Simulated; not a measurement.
**Tl2PtC2 (built on the sites of a database entry of Na2PdC2): cost and accuracy of phonon frequencies**

Wanted: the same phonon run on Tl2PtC2 (built on the sites of a database entry of Na2PdC2) at several levels of theory.

Method: DFT PBEsol, scalar-relativistic, plane waves, PAW, in the first sound run; inputs show where later runs differ.

The structure was built from a prototype and need not be the compound's stable phase.

### 1. The starting structure

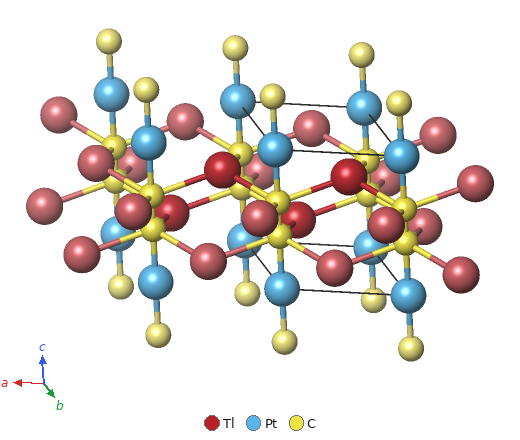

The cell as given, from a free direction (thallium red, platinum blue, carbon yellow). 2×1×1 cells are drawn. Some periodic images of atoms are drawn too.

### 2. Rough relaxation

The start is far from rest, so a relaxation with loose tolerances brings it close first.

Contents of input.yaml:

```yaml
crystal:
  lattice:
    - [4.17381, 0.0, 0.0]
    - [-2.0869, 3.61462, 0.0]
    - [0.0, 0.0, 4.88691]
  atoms:
    - { symbol: Tl, position: [0.33333333, 0.66666667, 0.720101] }
    - { symbol: Tl, position: [0.66666667, 0.33333333, 0.279899] }
    - { symbol: Pt, position: [0.0, 0.0, 0.0] }
    - { symbol: C, position: [0.0, 0.0, 0.62008] }
    - { symbol: C, position: [0.0, 0.0, 0.37992] }
kpoints:
  mp_grid: { grid: [6, 6, 4] }
hamiltonian:
  xc: pbesol
scf:
  occupations: { method: gaussian, width: 0.1 }
output:
  forces: true
  stress: true
  eigenvalues: true
relax:
  adjacent_minimum: "off"
  f_tol: 0.05
  max_steps: 80
  cell: { stress_tol: 0.5 }
```

Started as:

```bash
dft run input.yaml --threads 8 --pin off --max-ram 14336MiB --backend cpu --events-out ev --progress --plain --runs-dir out
```

Numbers of over 12 decimals in the logs are rounded to 6 here.

What it wrote:

```text
The last accepted step is kept in <dir> (removed where the run ends without a failure and the disk answers)
Engine: dft, aarch64-unknown-linux-gnu
Pseudopotentials: kind: paw
Pseudopotential: Tl, paw, valence charge 13, recommended cutoff 420 eV (normal), Tl.paw
Pseudopotential: Pt, paw, valence charge 18, recommended cutoff 420 eV (normal), Pt.paw
[...]
cell:  # Å, volume = 108.5055 Å³
    - [4.901154, -3.3898098968876567e-6, -1.86568866482889e-17]
    - [-2.450574, 4.244525, 3.731390739684496e-17]
    - [-2.1844426544079718e-17, 3.783589837166835e-17, 5.215843]
  atoms:
    - { symbol: Tl, position: [0.333333, 0.666667, 0.798266] }
    - { symbol: Tl, position: [0.666667, 0.333333, 0.201734] }
    - { symbol: Pt, position: [0, 0, 3.017274626666514e-19] }
    - { symbol: C, position: [0, 0, 0.621551] }
    - { symbol: C, position: [0, 0, 0.378449] }
[key lines of the parts left out:]
SCF converged after 5 iterations
Free energy (F): -35465.999810 eV
Fermi energy:    8.821494 eV
P = ⅓ Tr σ = -0.0179 GPa (-0.179 kbar)
```

Wall time 6.7 s (8 threads of Arm Neoverse V2, shared host); peak memory 0.56 GiB; 43 s of CPU time.

Relaxation path:

```tsv
step	energy less that of the first step (eV)	largest force component (eV/Å)	pressure (GPa)	volume (Å³)
1	0.0000	7.1553	47.79	73.73
2	-2.2512	0.5286	16.67	84.80
3	-2.9713	0.9493	5.57	94.27
4	-3.1669	0.6178	0.54	101.56
5	-3.1839	0.1716	-0.08	103.35
6	-3.1849	0.0578	0.01	103.36
7	-3.1849	0.0038	-0.12	103.38
8*	-3.3385	0.0610	1.72	103.38
9	-3.3653	0.0903	0.65	106.44
10	-3.3649	0.5856	-0.51	108.87
11	-3.3684	0.0053	-0.01	108.51
12*	-3.3736	0.0032	-0.02	108.51
```

Relaxation steps marked * repeat the geometry before them on a plane-wave basis chosen anew for their cell, so energy and pressure can jump there.

Forces are held to the 12 operations that the run works with; a distortion that breaks them can't arise in this run.

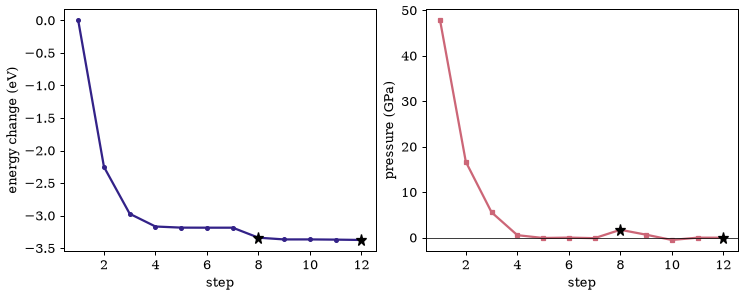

Energy and pressure along the relaxation. Stars mark steps on a basis chosen anew.

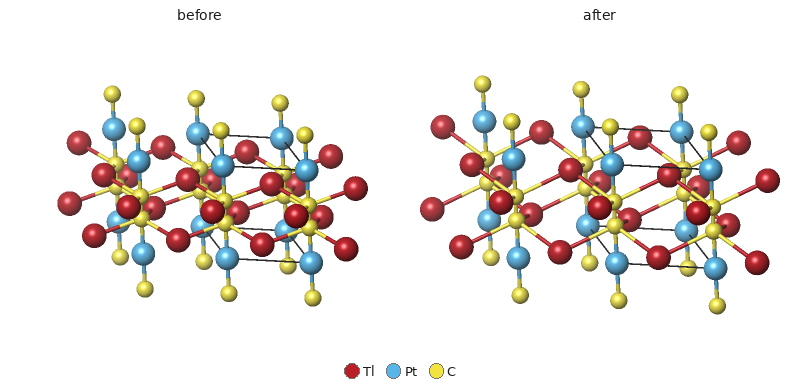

Before and after, at one scale.

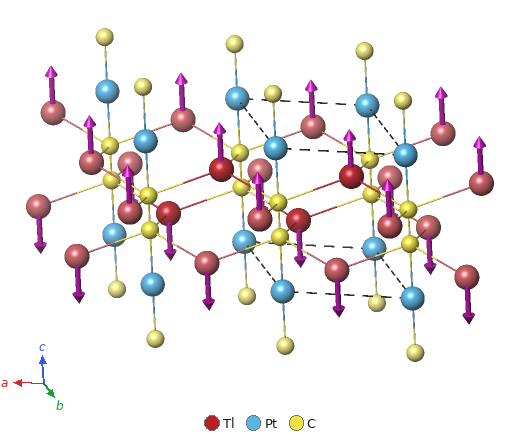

Displacements in the relaxation, exaggerated, measured against the changing cell; the longest in the cell stands for 0.41 Å. 2×1×1 cells are drawn. Some periodic images of atoms are drawn too.

```tsv
cell as run	before	after	change
a (Å)	4.174	4.901	+17.4 %
b (Å)	4.174	4.901	+17.4 %
c (Å)	4.887	5.216	+6.7 %
volume (Å³/atom)	14.75	21.70	+47.2 %
```

The atoms that moved most (Å, as changes of fractional coordinates times the final cell):

```tsv
atom	dx	dy	dz	length
Tl1	0.000	0.000	0.408	0.408
Tl2	0.000	0.000	-0.408	0.408
C5	0.000	0.000	-0.008	0.008
C4	0.000	0.000	0.008	0.008
```

This step gave:

```
pressure          : -0.01788 GPa
volume per atom   : 21.70 Å³
gap on the k-mesh : 0 eV
```

In this step the volume went from 14.75 to 21.70 Å³/atom.

### 3. Relaxation

The cell and atoms are relaxed, since residual forces and stress would shift the frequencies.

Contents of input.yaml:

```yaml
crystal:
  lattice:
    - [4.9011535823, -3.3898e-06, 0.0]
    - [-2.4505738555, 4.244525205, 0.0]
    - [0.0, 0.0, 5.2158428852]
  atoms:
    - { symbol: Tl, position: [0.3333333333, 0.6666666667, 0.7982661451] }
    - { symbol: Tl, position: [0.6666666667, 0.3333333333, 0.2017338549] }
    - { symbol: Pt, position: [0.0, 0.0, 0.0] }
    - { symbol: C, position: [0.0, 0.0, 0.6215507173] }
    - { symbol: C, position: [0.0, 0.0, 0.3784492827] }
kpoints:
  mp_grid: { grid: [9, 9, 8] }
hamiltonian:
  xc: pbesol
scf:
  occupations: { method: gaussian, width: 0.1 }
output:
  forces: true
  stress: true
  eigenvalues: true
  write_density: true
  write_potential: true
  elf: true
  volumetric_format: npy
relax:
  adjacent_minimum: "off"
  f_tol: 0.005
  max_steps: 80
  cell: { stress_tol: 0.05 }
```

What it wrote:

```text
[...]
Crystal: 5 atoms, lattice volume = 108.506 Å³
Basis set: ecut = 420 eV, 2123 PW (Γ), exchange–correlation on 72×72×72 points (8 copies of the dense FFT grid, shifted against one another)
Bands: 32, of which v1, the nominal top of the filled ones, is band 26 counted from 1 (25 counted from 0)
Symmetry: 12 space group operations
[...]
k-points: 81 of 648
[...]
SCF iter   1: F=—  HF=-35466.009983 eV  |F-HF|=—  |Δ(HF+E_count)|=         —  Δρ=4.15e-3  dr2=1.61e-2  ethr=1.77e-3  ⟨swp⟩=5.8  Hψ=10342  notcnv=0
[...]
SCF iter   8: F=-35466.009624 eV  HF=-35466.009624 eV  |F-HF|=1.38e-9  |Δ(HF+E_count)|=   2.91e-7  Δρ=3.48e-6  dr2=1.94e-8  ethr=1.92e-10  ⟨swp⟩=12.8  Hψ=19205  notcnv=0
SCF 1 converged in 8 iterations: F = -35466.009624 eV  dr2 = 1.94e-8
[...]
relax step   1: F+E_penalty+E_count = -35466.00962420 eV  Δ(F+E_penalty+E_count) = +0.000e0 eV  max|allowed force component| = 1.236e-1 eV/Å  Δτ_max = 0.0000 Å  P = +0.041 GPa  Ω = 108.506 Å³  (8 SCF iters, dr2 threshold 1.00e-7 eV, accepted)
Crystal: 5 atoms, lattice volume = 108.777 Å³
[...]
SCF iter   6: F=-35466.010119 eV  HF=-35466.010119 eV  |F-HF|=5.35e-8  |Δ(HF+E_count)|=   2.84e-7  Δρ=5.72e-6  dr2=5.48e-8  ethr=9.62e-10  ⟨swp⟩=9.9  Hψ=18707  notcnv=0
SCF 2 converged in 6 iterations: F = -35466.010119 eV  dr2 = 5.48e-8
relax step   2: F+E_penalty+E_count = -35466.01011899 eV  Δ(F+E_penalty+E_count) = -4.948e-4 eV  max|allowed force component| = 7.031e-2 eV/Å  Δτ_max = 0.0108 Å  P = -0.037 GPa  Ω = 108.777 Å³  energy of the carried Pulay correction = -2.138e-4 eV  (6 SCF iters, dr2 threshold 5.00e-7 eV, accepted)
Crystal: 5 atoms, lattice volume = 108.675 Å³
[...]
SCF iter   5: F=-35466.010278 eV  HF=-35466.010278 eV  |F-HF|=2.76e-8  |Δ(HF+E_count)|=   6.43e-8  Δρ=6.88e-6  dr2=1.02e-7  ethr=5.94e-10  ⟨swp⟩=8.2  Hψ=16815  notcnv=0
SCF 3 converged in 5 iterations: F = -35466.010278 eV  dr2 = 1.02e-7
relax step   3: F+E_penalty+E_count = -35466.01027770 eV  Δ(F+E_penalty+E_count) = -1.587e-4 eV  max|allowed force component| = 9.296e-3 eV/Å  Δτ_max = 0.0037 Å  P = +0.044 GPa  Ω = 108.675 Å³  energy of the carried Pulay correction = -1.335e-4 eV  (5 SCF iters, dr2 threshold 3.09e-7 eV, accepted)
[...]
relax step   4: F+E_penalty+E_count = -35466.01024193 eV  Δ(F+E_penalty+E_count) = +3.577e-5 eV  max|allowed force component| = 3.956e-3 eV/Å  Δτ_max = 0.0003 Å  P = -0.006 GPa  Ω = 108.734 Å³  energy of the carried Pulay correction = -1.803e-4 eV  (5 SCF iters, dr2 threshold 2.12e-8 eV, accepted)
[...]
SCF iter   6: F=-35466.010419 eV  HF=-35466.010419 eV  |F-HF|=2.91e-11  |Δ(HF+E_count)|=  1.46e-11  Δρ=9.21e-8  dr2=3.84e-12  ethr=1.00e-12  ⟨swp⟩=6.0  Hψ=12024  notcnv=0
SCF 5 converged in 6 iterations: F = -35466.010419 eV  dr2 = 3.84e-12
relax step   5: F+E_penalty+E_count = -35466.01041941 eV  Δ(F+E_penalty+E_count) = -1.775e-4 eV  max|allowed force component| = 3.964e-3 eV/Å  Δτ_max = 0.0000 Å  P = -0.004 GPa  Ω = 108.734 Å³  stress off target by 1.76e-2 GPa  SCF on the basis re-selected at this cell (its energy is not comparable with the rows above)  (6 SCF iters)
[...]
SCF converged after 6 iterations
Free energy (F): -35466.010419 eV
[...]
Internal energy: -35466.008942 eV  (E = F + TS)
E sigma→0 (E₀):  -35466.009681 eV
Entropy (-TS):   -0.001477 eV (-0.295 meV/atom)
Fermi energy:    8.873893 eV
[...]
--- Forces (eV/Å), atoms counted from 1 ---
  atom   1  Tl     0.00000000    -0.00000000     0.00025051
  atom   2  Tl    -0.00000000     0.00000000    -0.00025051
  atom   3  Pt     0.00000000     0.00000000     0.00000000
  atom   4  C      0.00000000     0.00000000    -0.00396376
  atom   5  C     -0.00000000     0.00000000     0.00396376
  max |Σ_I F_I| component: 1.85e-17 eV/Å
--- Stress (GPa, compression-positive) ---
        0.002211      -0.000000       0.000000
       -0.000000       0.002211      -0.000000
        0.000000      -0.000000      -0.017624
  P = ⅓ Tr σ = -0.0044 GPa (-0.044 kbar)
--- Band table (eV; the first three rows and the last of 81) ---
  k-point 0: bands = [... 22 lower, 5.9291, 5.9291, 6.1953, 8.2352, 11.5770, 12.0438, 12.0438, 13.0214, ... 2 higher]
  k-point 1: bands = [... 22 lower, 6.1491, 6.2293, 6.2293, 8.4329, 11.4586, 11.9057, 11.9057, 12.8702, ... 2 higher]
  k-point 2: bands = [... 22 lower, 6.2341, 6.9727, 6.9727, 8.8669, 11.2218, 11.3585, 11.3585, 12.8209, ... 2 higher]
  k-point 80: bands = [... 22 lower, 6.6456, 6.6456, 7.7656, 7.7656, 9.6809, 9.6809, 12.5977, 12.5977, ... 2 higher]
--- Relaxed structure (4 steps of the walk, 4 accepted, 1 SCFs on fresh bases) ---
[...]
cell:  # Å, volume = 108.7340 Å³
    - [4.909771, -3.3957584523526645e-6, 0]
    - [-2.454883, 4.251988, 0]
    - [0, 0, 5.208497]
  atoms:
    - { symbol: Tl, position: [0.333333, 0.666667, 0.795419] }
    - { symbol: Tl, position: [0.666667, 0.333333, 0.204581] }
    - { symbol: Pt, position: [0, 0, 0] }
    - { symbol: C, position: [0, 0, 0.621876] }
    - { symbol: C, position: [0, 0, 0.378124] }
```

The job ended after 9.2 s (8 threads; peak memory 0.66 GiB; 68 s of CPU time).

The steps of the relaxation:

```tsv
step	energy less that of the first step (eV)	largest force component (eV/Å)	pressure (GPa)	volume (Å³)
1	0.0000	0.1236	0.04	108.51
2	-0.0005	0.0703	-0.04	108.78
3	-0.0007	0.0093	0.04	108.67
4	-0.0006	0.0040	-0.01	108.73
5*	-0.0008	0.0040	0.00	108.73
```

Relaxation steps marked * repeat the geometry before them on a plane-wave basis chosen anew for their cell, so energy and pressure can jump there.

The run keeps the 12 symmetry operations that it works with, so distortions that break them were not tested.

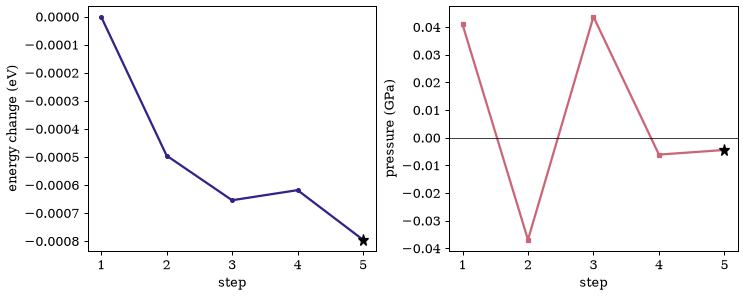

Energy and pressure along the relaxation. Stars mark steps on a basis chosen anew.

```tsv
conventional cell, symmetrised	before	after	change
a (Å)	4.901	4.910	+0.2 %
b (Å)	4.901	4.910	+0.2 %
c (Å)	5.216	5.208	-0.1 %
volume (Å³/atom)	21.70	21.75	+0.2 %
```

The atoms that moved most (Å, as changes of fractional coordinates times the final cell):

```tsv
atom	dx	dy	dz	length
Tl1	0.000	0.000	-0.015	0.015
Tl2	0.000	0.000	0.015	0.015
```

Final coordinates:

```cif
data_structure
_symmetry_space_group_name_H-M 'P 1'
_symmetry_Int_Tables_number 1
_cell_length_a 4.9098
_cell_length_b 4.9098
_cell_length_c 5.2085
_cell_angle_alpha 90.000
_cell_angle_beta 90.000
_cell_angle_gamma 120.000
_cell_volume 108.73
loop_
_atom_site_label
_atom_site_type_symbol
_atom_site_fract_x
_atom_site_fract_y
_atom_site_fract_z
_atom_site_occupancy
Tl1 Tl 0.33333 0.66667 0.79542 1
Tl2 Tl 0.66667 0.33333 0.20458 1
Pt3 Pt 0.00000 0.00000 0.00000 1
C4 C 0.00000 0.00000 0.62188 1
C5 C 0.00000 0.00000 0.37812 1
```

This step gave:

| Item | Value |
| --- | --- |
| pressure | -0.004401 GPa |
| volume per atom | 21.75 Å³ |

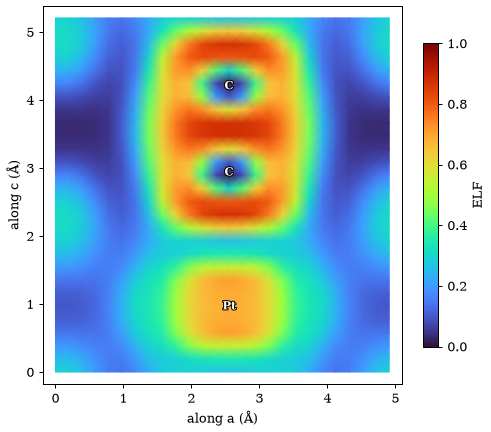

ELF in the ac plane at fractional y = 0.000, with atoms of Pt and C within 0.2 Å of it. It is the smooth field of the valence electrons, not physical close to the nuclei. The map starts off the cell's origin, so that atoms lie inside it.

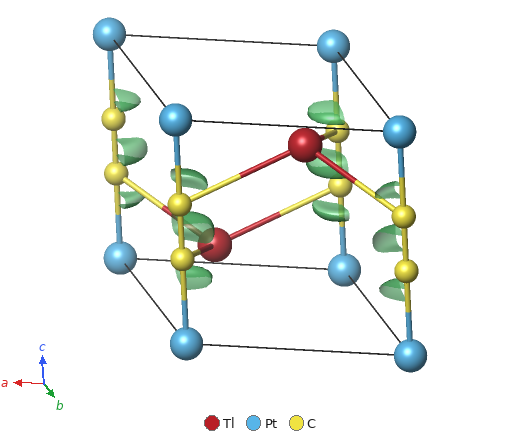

Surface of ELF = 0.79.

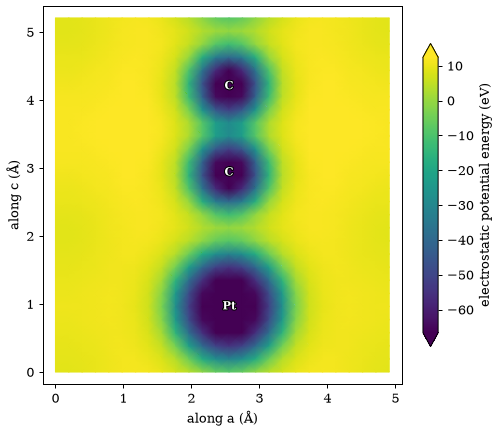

Electrostatic potential energy in the ac plane at fractional y = 0.000, with atoms of Pt and C within 0.2 Å of it. With pseudopotentials it is smooth inside the atoms' cores, unlike the true potential. The map starts off the cell's origin, so that atoms lie inside it.

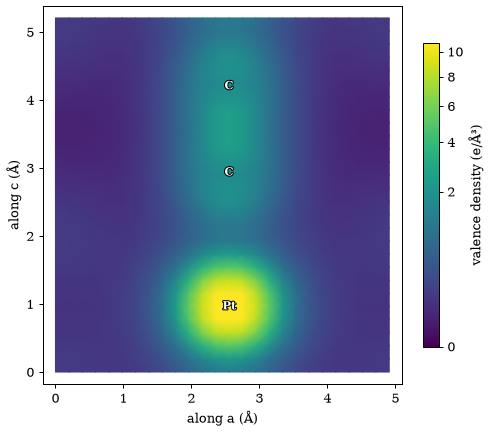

Valence density in the ac plane at fractional y = 0.000, with atoms of Pt and C within 0.2 Å of it. It is the smooth field of the valence electrons, not physical close to the nuclei. The map starts off the cell's origin, so that atoms lie inside it. The colour scale is stretched toward low values.

In this step the volume went from 21.70 to 21.75 Å³/atom.

### 4. Relaxing to small forces for the phonons

Phonons need a cell at rest on their own settings, so the relaxation is repeated with tight tolerances on forces and stress, using the mesh and the filling of the phonon run that follows.

Contents of input.yaml:

```yaml
crystal:
  lattice:
    - [4.9097710669, -3.3958e-06, 0.0]
    - [-2.4548825926, 4.2519881686, 0.0]
    - [0.0, 0.0, 5.2084971127]
  atoms:
    - { symbol: Tl, position: [0.3333333333, 0.6666666667, 0.7954187433] }
    - { symbol: Tl, position: [0.6666666667, 0.3333333333, 0.2045812567] }
    - { symbol: Pt, position: [0.0, 0.0, 0.0] }
    - { symbol: C, position: [0.0, 0.0, 0.6218756957] }
    - { symbol: C, position: [0.0, 0.0, 0.3781243043] }
kpoints:
  mp_grid: { grid: [9, 9, 8] }
hamiltonian:
  xc: pbesol
scf:
  occupations: { method: methfessel_paxton, width: 0.2 }
output:
  forces: true
  stress: true
  eigenvalues: true
relax:
  adjacent_minimum: "off"
  f_tol: 0.001
  max_steps: 60
  cell: { stress_tol: 0.01 }
```

What it wrote:

```text
[...]
Crystal: 5 atoms, lattice volume = 108.734 Å³
Basis set: ecut = 420 eV, 2123 PW (Γ), exchange–correlation on 72×72×72 points (8 copies of the dense FFT grid, shifted against one another)
Bands: 32, of which v1, the nominal top of the filled ones, is band 26 counted from 1 (25 counted from 0)
Symmetry: 12 space group operations
[...]
k-points: 81 of 648
[...]
--- Relaxed structure (3 steps of the walk, 3 accepted, 1 SCFs on fresh bases) ---
[...]
cell:  # Å, volume = 108.7469 Å³
    - [4.910087, -3.3960192194793513e-6, 0]
    - [-2.455041, 4.252262, 0]
    - [0, 0, 5.208441]
  atoms:
    - { symbol: Tl, position: [0.333333, 0.666667, 0.795691] }
    - { symbol: Tl, position: [0.666667, 0.333333, 0.204309] }
    - { symbol: Pt, position: [0, 0, 0] }
    - { symbol: C, position: [0, 0, 0.621875] }
    - { symbol: C, position: [0, 0, 0.378125] }
[key lines of the parts left out:]
SCF converged after 7 iterations
Free energy (F): -35466.009308 eV
Fermi energy:    8.889709 eV
P = ⅓ Tr σ = -0.0000 GPa (-0.000 kbar)
```

Run time: 7.2 s. Hardware: 8 threads; peak memory 0.67 GiB; 52 s of CPU time.

Little changed from the start: no atom moved by 0.005 Å and no cell edge by 0.1 %.

Numbers from this step:

```
pressure : -2.87e-5 GPa
```

The largest force component left is 0.47 meV/Å and the pressure is 0.000 GPa, within the tolerances set. The cell now holds 21.75 Å³/atom.

(Continued in part 2 of 3.)

[Logs are printed without paths, hosts, clocks, repeated set-up lines and the standing remarks that a program may print on its own settings, such as how far it seeks lower states.]

[Hosts, paths, dates, database ids (printed as entryN), source tags and the programs' standing remarks are cut or masked in the printed files.]
